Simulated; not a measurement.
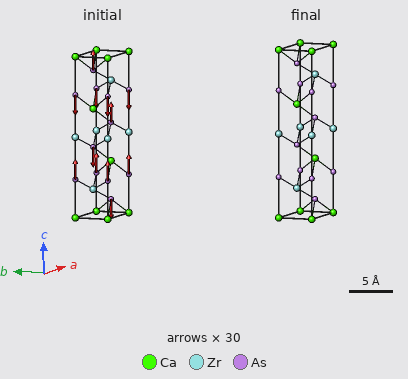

The structure of solid CaZrAs$_{2}$ (a generated structure, set up in R-3m) (coarse preliminary run) before (left) and after (right) a relaxation, at one scale. The red arrows give the displacements (the part carried along by the change of the cell is left out), magnified 30 times.

Style: ball-and-stick. Shown: the conventional cell (3 times the calculation's cell), from a free direction. Lengths and directions refer to the drawn axes.

Computed with DFT PBEsol, scalar-relativistic, plane waves, PAW.

The input:
```yaml
crystal:
  lattice:
    - [1.9152335627, 1.105760613, 6.4801090668]
    - [-1.9152335627, 1.105760613, 6.4801090668]
    - [0.0, -2.2115212259, 6.4801090668]
  atoms:
    - { symbol: Ca, position: [0.0, 0.0, 0.0] }
    - { symbol: Zr, position: [0.5, 0.5, 0.5] }
    - { symbol: As, position: [0.2381224, 0.2381224, 0.2381224] }
    - { symbol: As, position: [0.7618776, 0.7618776, 0.7618776] }
basis:
  ecutwfc: 420
kpoints:
  mp_grid: { grid: [6, 6, 6] }
hamiltonian:
  xc: pbesol
scf:
  occupations: { method: gaussian, width: 0.1 }
output:
  forces: true
  stress: true
  eigenvalues: true
relax:
  adjacent_minimum: "off"
  f_tol: 0.05
  max_steps: 80
  cell: { stress_tol: 0.5 }
```

Summarise the run.

The largest moves relative to the cell, 0.084 Å, are those of As3 and As4. As3 goes along +c. Zr and Ca stay in place. Cell: a = b 3.830 → 3.901 Å (+1.9 %), c 19.440 → 20.268 Å (+4.3 %). Volume +8.2 %. Some distances before and after: Zr2–As3 2.612 → 2.724 Å, Ca1–As3 2.884 → 2.912 Å. Among the angles between lasting bonds that change: As3–Zr2–As3 94.3° → 91.5°, As3–Zr2–As4 85.7° → 88.5°, Zr2–As4–Zr2 94.3° → 91.5°. The space group stays R-3m (No. 166). Over 3 accepted moves (4 points after the start) the energy falls by 80.1 meV per atom. Largest force component: 1.6 eV/Å at the start, 0.045 eV/Å at the end. Pressure: 9.76 GPa at the start and −0.03 GPa at the end. At 1 point the geometry stayed and the basis and grid were re-selected for the new cell (energy shift of 0.3 meV per atom at most each time).

Run time: the PBEsol cell relaxation behind this (4 atoms in its input) took 32 s of wall time on one thread (processor not recorded). The program was a development build.
